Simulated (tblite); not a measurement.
**Polarizability calculation of C₃H₄O₂**

- system: C₃H₄O₂
- method: GFN1-xTB, R-SCC (tblite 0.8.0)

The geometry comes from this level: GFN2-xTB.

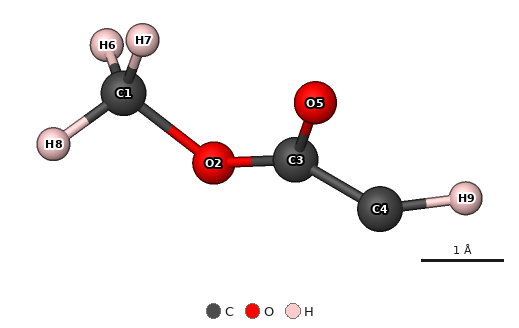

The structure (ball-and-stick view, seen at a tilt; atoms are numbered from 1 in the order of the input). Bond lengths as drawn: C–C 1.32 Å, C–H 1.07 to 1.09 Å and C–O 1.28 to 1.43 Å.

## Input (job.py)
```python
# GFN1-xTB finite-field polarizability
import json
import numpy as np
from tblite.interface import Calculator
from tblite.library import ffi
from tblite.interface import symbols_to_numbers

symbols = list(map(str, np.loadtxt("molecule.xyz", skiprows=2, usecols=0, dtype=str, ndmin=1)))
numbers = np.array(symbols_to_numbers(symbols))
positions = np.loadtxt("molecule.xyz", skiprows=2, usecols=(1, 2, 3), ndmin=2) / 0.5291772

def dipole(field):
    tb = Calculator("GFN1-xTB", numbers, positions, charge=0, uhf=0)
    tb.set("verbosity", 0)
    tb.set("accuracy", 0.01)
    tb.add("electric-field", ffi.new("double[3]", list(field)))
    return tb.singlepoint()

F = 0.001  # field step, atomic units
result = dipole([0.0, 0.0, 0.0])
alpha = np.array([(dipole(F * v).get('dipole') - dipole(-F * v).get('dipole')) / (2 * F) for v in np.eye(3)])
print(f"E = {result.get('energy'):.8f} Eh")
print("polarizability tensor (bohr^3)")
for row in alpha:
    print("".join(f"{v:12.4f}" for v in row))
w = np.linalg.eigvalsh((alpha + alpha.T) / 2)
print("principal values", np.round(w, 3), " isotropic %.3f" % w.mean())
out = {k: np.asarray(result.get(k)).tolist() for k in ("energy", "gradient", "charges", "dipole", "orbital-energies", "orbital-occupations")}
out.update(symbols=symbols, positions=(positions * 0.529177210903).tolist(), alpha=alpha.tolist())
json.dump(out, open("results.json", "w"))
```

## File molecule.xyz
```
9
start geometry
C     -1.469520     0.169990     0.007820
O     -0.380840    -0.553210    -0.573300
C      0.803560    -0.259120    -0.172350
C      2.055310    -0.628040     0.040350
O      1.259610     0.614500     0.711440
H     -2.057590     0.594540    -0.805290
H     -1.097450     0.960170     0.661290
H     -2.078030    -0.531670     0.579010
H      2.964940    -0.367170    -0.448970
```

Run on 1 thread of Intel Xeon @ 2.50GHz (Skylake/Cascade Lake), 189 GiB of memory available, shared host.

Run as:
```bash
python job.py
```

## What the program printed
```
E = -17.77129796 Eh
polarizability tensor (bohr^3)
     39.6231     -6.5673      3.0535
     -6.5668     17.6197      2.7305
      3.0536      2.7302     15.1456
principal values [11.925 18.84  41.623]  isotropic 24.129
```

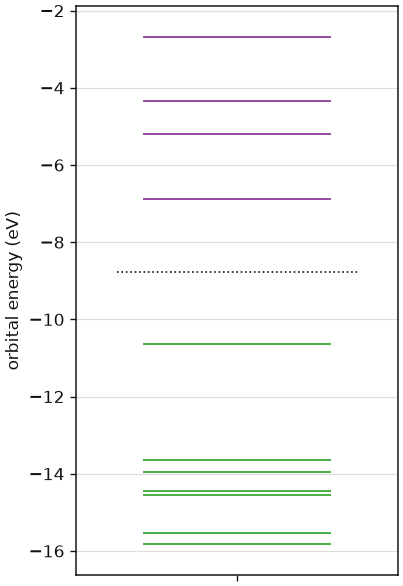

Orbital energies near the frontier; the dotted line parts filled from empty levels, and levels within 0.02 eV of each other stand side by side. Highest filled −10.63 eV, lowest empty −6.89 eV, 3.74 eV apart.

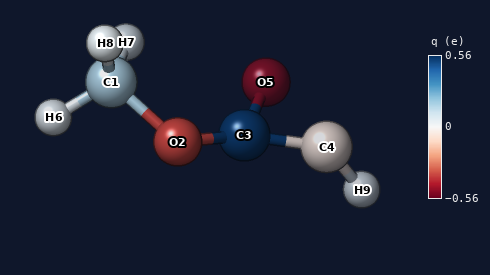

Mulliken charges, as the colour of each atom (ball-and-stick view, seen at a tilt; atoms are numbered from 1 in the order of the input). By element: C −0.06 to +0.53, O −0.48 to −0.38 and H +0.05 to +0.06 e.

## Key numbers

```json
{"quantity": "outcome", "value": "converged"}
{"quantity": "total energy", "value": "−17.771298 hartree"}
{"quantity": "basis functions", "value": "28"}
{"quantity": "largest force", "value": "0.450 eV/Å"}
{"quantity": "HOMO", "value": "−10.63 eV"}
{"quantity": "LUMO", "value": "−6.89 eV"}
{"quantity": "dipole moment", "value": "3.11 D"}
{"quantity": "peak memory", "value": "0.067 GiB"}
```

Cost: the tblite run behind this (9 atoms in its input) needed 0.35 s (wall time) on one thread of Intel Xeon at 2.5 GHz (Skylake/Cascade Lake). The machine was shared with other jobs.
